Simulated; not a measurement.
## Run report: As, single-point calculation

The run: single-point calculation of As (I4₁/amd, 2 atoms in the cell). Method and program: DFT, PBE, all-electron PAW with datasets made for the crystal, scalar-relativistic, no spin polarisation.

It belongs to a series of runs on one base structure; here: volume scaled by 1, crystal datasets.

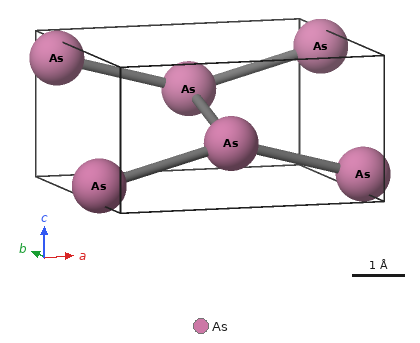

Figure 1. The structure as given in the input (ball-and-stick view of the cell 2 times as large as that of the calculation, set on its symmetry axes, seen slightly off an axis). Near neighbours in the crystal (not all of them lie inside the picture): As has 6 As at 2.76 to 2.84 Å.

Input file:
```yaml
crystal:
  lattice:
    - [-2.6720497017, 2.6720497017, 1.4212565868]
    - [2.6720497017, -2.6720497017, 1.4212565868]
    - [2.6720497017, 2.6720497017, -1.4212565868]
  atoms:
    - { symbol: As, position: [-0.375, -0.125, -0.25] }
    - { symbol: As, position: [0.375, 0.125, 0.25] }
kpoints:
  mp_grid: { grid: [17, 17, 17] }
scf:
  occupations: { method: fermi_dirac, width: 0.1 }
hamiltonian:
  xc: pbe
  pseudopotentials: { kind: all_electron, datasets: crystal }
output:
  forces: true
  stress: true
  eigenvalues: true
```

Machine: 1 thread of Arm Neoverse V1, 24 GiB of memory available, shared host.

Run as:
```bash
dft run input.yaml --threads 1 --pin off --max-ram 2048MiB --backend cpu --events-out ev --progress --plain --runs-dir out
```

What the program printed:
```
hamiltonian.pseudopotentials.datasets: crystal makes datasets for this crystal and solves the spheres of its atoms anew in each pass: cutoff 160.0 eV, the density's 800.0 eV; recipe 8403ad93e395.33, for an error of 0.50 meV an atom under PBE, 1.0 meV for the cell; an energy difference from a run of another recipe may be off by several times the error for the cell, under r2SCAN by more, where some 0.1 meV an atom stays at smaller errors; As in spheres of 1.376 Å, 5 of its electrons in bands, 10 on its site; only band paths and densities of states list, in semicore columns, the levels of the semicore shells that are solved separately: 3d of As
Engine: dft, aarch64-unknown-linux-gnu
Pseudopotentials: kind: all_electron
Pseudopotential: As, paw, valence charge 15, recommended cutoff 160 eV (normal), crystal/all_electron/pbe/scalar/gaussian/As, Koelling and Harmon's equation, gaussian nucleus
Functional definition: PBE
  parameter kappa = 0.804
  parameter beta = 0.06672455060314922
  exchange = pbe_x(kappa = kappa, mu = beta*pi^2/3)
  correlation = pbe_c(beta = beta)
Crystal: 2 atoms, lattice volume = 40.590 Å³
Basis set: ecut = 160 eV, 183 PW (Γ), exchange–correlation on 40×40×40 points (8 copies of the dense FFT grid, shifted against one another)
Bands: 9, of which v1, the nominal top of the filled ones, is band 5 counted from 1 (4 counted from 0)
Symmetry: 16 space group operations
Space group: I41/amd (ITA 141), of the structure as read, at distance tolerance 3.4e-5 Å
k-points: 405 of 4913
Non-local potential: As, projectors of the file, l = 0: 1, l = 1: 1
PAW form: soft (Blöchl's): semilocal exchange-correlation on the pseudo side does not see the compensation charge
PAW one-centre angular grid: As, 110 points (default); XC on its mesh's 1909 points in the sphere
Initial density: superposition of atomic densities (neutral atoms: chi_scale 0, normalization atom)
Initial wavefunctions: pseudopotential atomic-orbital guess
Functional: x = pbe(κ = 0.804, μ = 0.2195149727645171), c = pbe(β = 0.06672455060314922)
iter 1 solved again at ethr=5.35e-4 eV; its pass at ethr=1.00e-1 eV (dr2=5.35e-2 eV) is discarded
SCF iter   1: F=—  HF=-123047.382782 eV  |F-HF|=—  |Δ(HF+E_count)|=         —  Δρ=1.41e-2  dr2=5.32e-2  ethr=5.35e-4  ⟨swp⟩=4.3  Hψ=23603  notcnv=0
preconditioner: auto → none  [metal: Δε(μ)=0.011 eV  Ē_g=10.099 eV  σ=0.100 eV  W_gap=0.03  n_scr=4 (ndim 8)  ℏωp=18.4 eV  f_vac=0.000  D(μ)=0.96/eV (n_scr^D=4)  sad-step TF]
SCF iter   2: F=—  HF=-123047.394688 eV  |F-HF|=—  |Δ(HF+E_count)|=   1.19e-2  Δρ=8.93e-3  dr2=2.18e-2  ethr=5.32e-4  ⟨swp⟩=2.0  Hψ=5873  notcnv=0  defer=12
iter 3 solved again at ethr=2.78e-6 eV; its pass at ethr=2.18e-4 eV (dr2=2.78e-4 eV) is discarded
SCF iter   3: F=—  HF=-123047.399495 eV  |F-HF|=—  |Δ(HF+E_count)|=   4.81e-3  Δρ=9.17e-4  dr2=2.59e-4  ethr=2.78e-6  ⟨swp⟩=2.0  Hψ=17096  notcnv=0  defer=6
SCF iter   4: F=—  HF=-123047.399435 eV  |F-HF|=—  |Δ(HF+E_count)|=   5.95e-5  Δρ=2.89e-4  dr2=2.56e-5  ethr=2.59e-6  ⟨swp⟩=2.0  Hψ=5844  notcnv=0  defer=3
SCF iter   5: F=—  HF=-123047.399421 eV  |F-HF|=—  |Δ(HF+E_count)|=   1.41e-5  Δρ=1.90e-5  dr2=1.26e-7  ethr=2.56e-7  ⟨swp⟩=3.0  Hψ=6922  notcnv=0  defer=3
SCF iter   6: F=-123047.399421 eV  HF=-123047.399421 eV  |F-HF|=1.41e-8  |Δ(HF+E_count)|=   1.31e-7  Δρ=3.93e-6  dr2=7.88e-9  ethr=1.26e-9  ⟨swp⟩=3.1  Hψ=7087  notcnv=0  defer=2
8 of the run's printed levels, from 20.81 eV on, may lie off, as they stand: their residual norms reach 0.061 eV (residual_norms_ev in the JSON report holds each one's)
SCF 1 converged in 6 iterations: F = -123047.399420 eV  dr2 = 7.88e-9
  Residual-converged pass: ⟨swp⟩=3.0  Hψ=6928  notcnv=0  max |occ|·‖R‖ = 5.2e-6 eV (tolerance 5.3e-6 eV)  dr2=8.10e-9  dr2_onsite=1.72e-8  max |Δocc| = 9.4e-8
  greatest PAW one-centre occupation: 0.841 electrons in one spin orbital (limit 2), on the As atom at site 1 (counted from 0), in its partial waves of l = 0
SCF converged after 6 iterations
Free energy (F): -123047.399420 eV
Harris-Foulkes:  -123047.399420 eV  (|F-HF|=1.41e-8)
Internal energy: -123047.368169 eV  (E = F + TS)
E sigma→0 (E₀):  -123047.383795 eV
Entropy (-TS):   -0.031251 eV (-15.626 meV/atom)
Past the cutoff: the bands carry plane waves up to 1.75 times it, of which those up to 1.5 times it add -0.000156 eV an atom, each by itself; the spheres take 0.000069 eV an atom off the energy for waves past 1.75 times it
By the cutoff:   a pressure is off by up to 0.005 GPa (1.2 times the spheres' own share and the shells' term, over an atom's volume, and 0.004 GPa: a bound that held against runs at twice the plane waves)
Past the cutoffs: a stress includes 0.0023 GPa for waves and charges beyond them, in addition to the slope of what the spheres take
In the spheres:  the bands' charges fall short by 1.6e-7 e at most (sound up to 1e-3), those of shells solved beside the bands by 3.1e-8 e (sound up to 5e-4)
Fermi energy:    12.096285 eV
--- Per-component energies (eV) ---
  E_band       = 59.588478
  E_kinetic    = 127.525120
  E_local      = -2197.079106  (includes V_loc(G=0)·N_el)
  E_nonlocal   = 1.032816
  E_hartree    = 1134.658573
  E_xc         = -116.728082
  E_vxc        = -142.846812  (∫ρ·V_xc dr)
  E_paw        = -128854.950649  (= ΣΔE_a)
  E_vpaw       = -10251.146580  (= ΣTr[D̂ρ^β])
  E_ewald      = -3394.607237
  E_smearing   = -0.031251  (= −TS)
  E_closure    = 10252.780396  (closes the sum)
  Σ components = -123047.399420   (vs F -123047.399420, Δ=0.00e0)
  The terms above E_closure are by the made datasets' own strengths, without shells solved beside the bands.
--- Forces (eV/Å), atoms counted from 1 ---
  atom   1  As     0.00000000     0.00000000     0.00000000
  atom   2  As     0.00000000     0.00000000     0.00000000
  max |Σ_I F_I| component: 6.94e-18 eV/Å
--- Stress (GPa, compression-positive) ---
        0.022260       0.000000       0.000000
        0.000000       0.022260       0.000000
       -0.000000      -0.000000      -0.000813
  P = ⅓ Tr σ = 0.0146 GPa (0.146 kbar)
  It holds what live shells' own plane waves past their cutoff add
--- Band table (eV; the first three rows and the last of 405) ---
  k-point 0: bands = ["-2.6493", "3.9159", "8.1785", "8.1785", "14.8376", "16.2657", "16.2657", "16.9845", "17.1193"]
  k-point 1: bands = ["-2.6167", "3.7807", "8.2141", "8.2638", "14.9879", "15.9450", "16.0961", "17.1045", "17.1075"]
  k-point 2: bands = ["-2.5191", "3.4147", "8.3208", "8.4905", "15.3047", "15.4280", "15.6461", "17.0630", "17.2162"]
  k-point 404: bands = ["0.5022", "0.5779", "5.4490", "5.5273", "15.9664", "15.9720", "18.3813", "18.5077", "24.2203"]
  guard bands above this table: 0 of the run's 9 bands, where the rule asks 2: the bands that hold charge and the lowest empty level above them stay in the table. A level can be missing at the table's top as with no guard band: raise scf.n_extra_bands
```

Results in brief:

```csv
quantity,value
outcome,converged
space group (tolerance 0.01 Å),I4₁/amd (141)
electrons in bands (core shells apart),10
free energy,−123047.3994 eV
Fermi energy,12.096 eV
pressure,0.01 GPa
largest force (length of the vector),under 0.001 eV/Å
wall time,14 s
peak memory,0.47 GiB
```

Warnings of the run: some printed levels are not accurate.
